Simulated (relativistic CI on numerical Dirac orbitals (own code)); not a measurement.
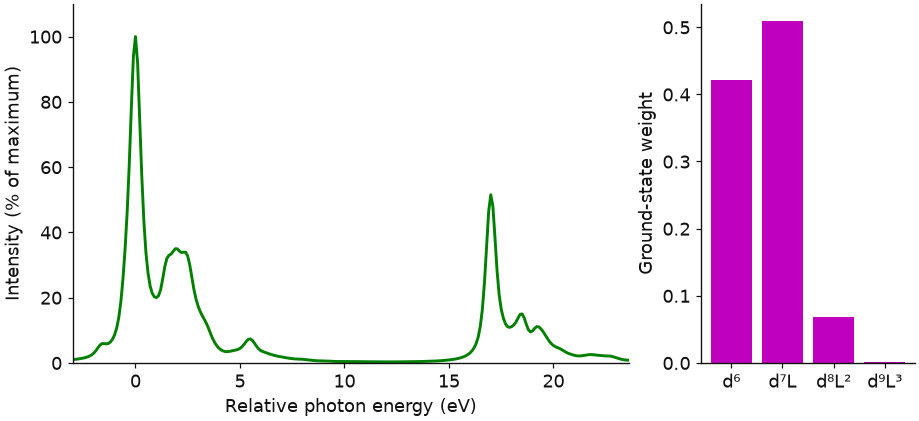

L₂,₃ X-ray absorption of nominal Ni⁴⁺ (d⁶) with Δ = 0.4, U_dd = 6.7, U_pd = 8.2, 10Dq = 1.7 (ligand 0.5), V(eg) = 1.75, V(t2g) = −0.92 eV, final-state hopping scaled by 0.8. Charge-transfer multiplet model of a cubic metal–ligand cluster, up to 3 ligand holes (L), atomic integrals computed for Dirac–Coulomb–Breit ions and scaled by 0.7, 300 K, Voigt broadening (Lorentzian 0.4 eV, Gaussian 0.3 eV). Energies are counted from the highest peak in the lower part of the range.

Q: What does the figure show?

A: The main maxima lie at 0.0 eV (100), 1.9 eV (35), 5.5 eV (7), 17.0 eV (52), 18.5 eV (15) and 19.2 eV (11), heights in % of the largest. The features below about 12 eV belong to the L₃ edge, those above mostly to the L₂ edge. The ground state is 42 % d⁶, 51 % d⁷L and 7 % d⁸L², with 6.65 d electrons and S = 0.08.
